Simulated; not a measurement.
## Atomic calculation for Si³⁺

The Si³⁺ ion in the configuration [Ne] 3s1 (high spin). Computed at this level: non-relativistic Kohn-Sham, PBE, spin-polarised, spherical densities, point nucleus (the in-house radial solver).

**Input**
```
Z 14
configuration [Ne] 3s1 3p0 4s0 3d0 4f0
relativity non-relativistic
functional pbe,pbe
spin polarised
nucleus point
```

Energies in input and log are in hartree, lengths in bohr.

**Log**
```
1s      1   1.0000         -66.84124196
2s      1   1.0000          -6.44157144
2p      1   3.0000          -4.85497132
3s      1   1.0000          -1.48161407
3p      1   0.0000          -1.16267383
4s      1   0.0000          -0.60729268
3d      1   0.0000          -0.75229890
4f      1   0.0000          -0.33655664
1s      2   1.0000         -66.83475349
2s      2   1.0000          -6.42952558
2p      2   3.0000          -4.84303210
3s      2   0.0000          -1.37874875
3p      2   0.0000          -1.05294243
4s      2   0.0000          -0.53869602
3d      2   0.0000          -0.64149839
4f      2   0.0000          -0.28626536
Etot -287.10294714747147
Ekin 286.7379843752326
Encl -669.7968323566386
Eh 115.72386157685233
Exc -19.76796074291783
err 5.216727098407373e-10
it 15
```

**Orbitals**

```
orbital  occupation  energy (eV)  ⟨r⟩ (bohr)  outer maximum (bohr)
  1s up           1      −1818.8      0.1116                0.0730
1s down           1      −1818.7      0.1116                0.0730
  2s up           1     −175.284      0.5682                 0.455
2s down           1     −174.956      0.5675                 0.456
  2p up           3     −132.110      0.5352                 0.388
2p down           3     −131.786      0.5340                 0.387
  3s up           1      −40.317       1.843                  1.63
  3p up           0      −31.638       2.039                  1.79
  3d up           0      −20.471       2.438                  2.04
```

**Slater integrals of the outer shells (hartree)**

```tsv
integral	value
F0(3s,3s)	0.4882
F0(3s,2p)	0.6437
G1(3s,2p)	0.0516
F0(3s,2s)	0.6391
G0(3s,2s)	0.0409
F0(3s,1s)	0.7073
G0(3s,1s)	0.0201
F0(3s,3p)	0.4629
G1(3s,3p)	0.3103
F0(2p,2p)	1.7192
F2(2p,2p)	0.7891
F0(2p,2s)	1.6450
G1(2p,2s)	0.9814
F0(2p,1s)	2.4237
```

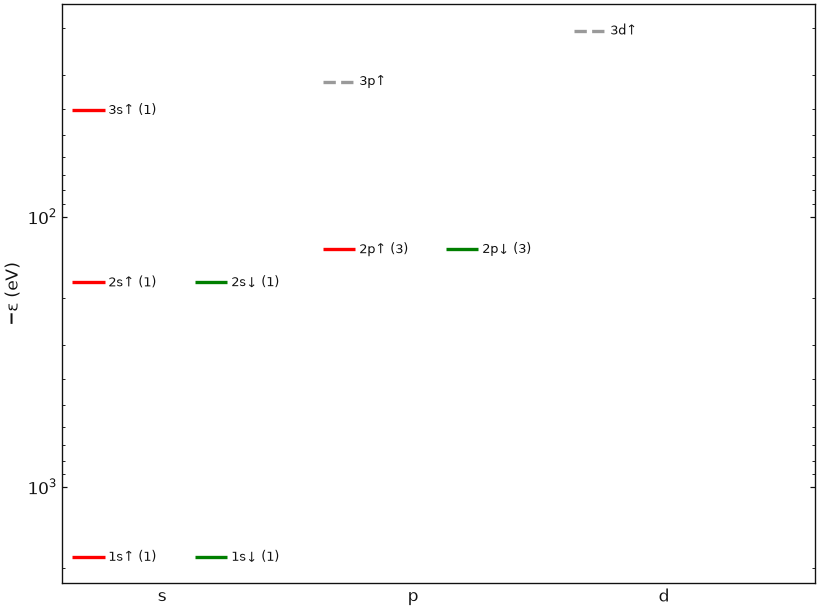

The occupied levels and a few empty ones, on a logarithmic scale of binding energy, are drawn by angular momentum (occupations in brackets, up spins at the left of each column and down spins at the right, empty levels dashed). The highest occupied level is 3s up at −40.3 eV. The highest 3 occupied levels, from the top down, are 3s up (−40.3 eV), 2p down (−131.8 eV), 2p up (−132.1 eV). The lowest empty level drawn is 3p up at −31.6 eV. The largest exchange splitting (down less up) among the shells drawn in both spins is that of 2s, 0.328 eV.

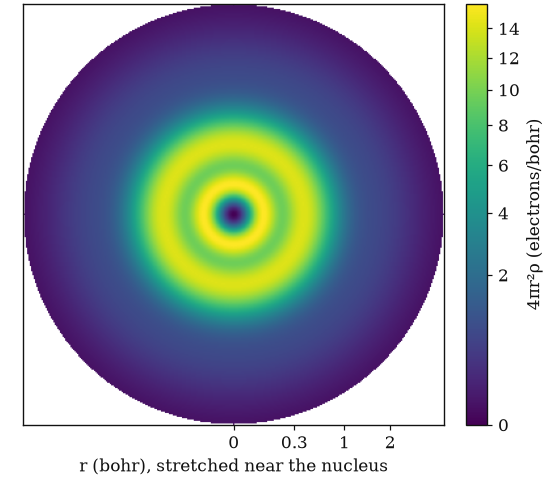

The radial density 4πr²ρ as a disc about the nucleus, with the radius drawn as r to the power 0.5. There are 2 maxima, at r = 0.0749 and 0.405 bohr, parted by a minimum at 0.196 bohr, inside which lie 2.2 electrons. The configuration has 3 principal shells, so not every shell has a maximum of its own.

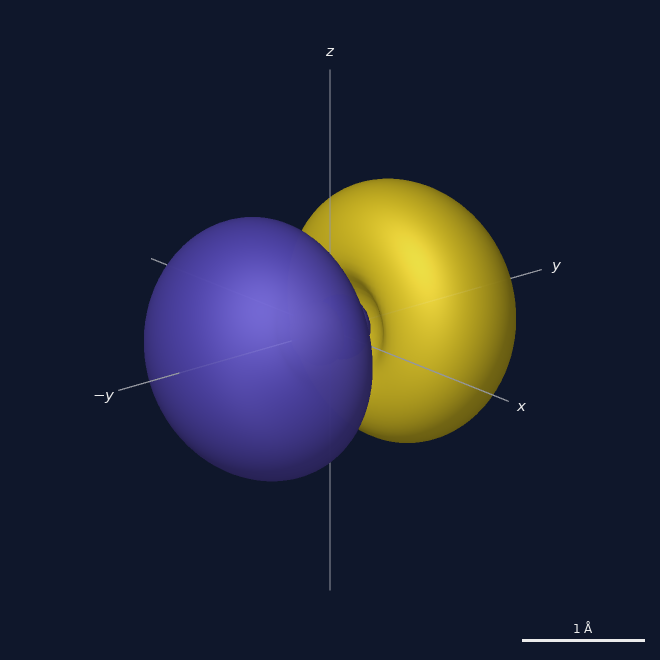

The 3p(y) orbital of up spin. The surface of constant |ψ| that holds about 80 % of the electron is drawn, yellow where ψ is positive and blue where it is negative. The radial function comes from the spherical calculation and is multiplied by a real spherical harmonic; the overall sign is chosen so that the largest lobe of P(r) is positive. It has the nodal plane xz and 1 radial node, at r = 0.700 bohr; the inner lobes are mostly hidden by the outer ones. The outermost maximum of P² lies at 1.79 bohr, ⟨r⟩ = 2.04 bohr, 90 % of the charge lies within 3.06 bohr, and the eigenvalue is −31.6 eV (the orbital is empty).

**Key numbers**

```
                       quantity                      value
                        outcome                  converged
                   total energy        −287.102947 hartree
                 kinetic energy         286.737984 hartree
        electron–nucleus energy        −669.796832 hartree
                 Hartree energy         115.723862 hartree
    exchange–correlation energy         −19.767961 hartree
radius at density 0.001 e/bohr³                  3.03 bohr
                 SCF iterations                         15
                       hardware  1 CPU thread, shared host
                      wall time                        3 s
```
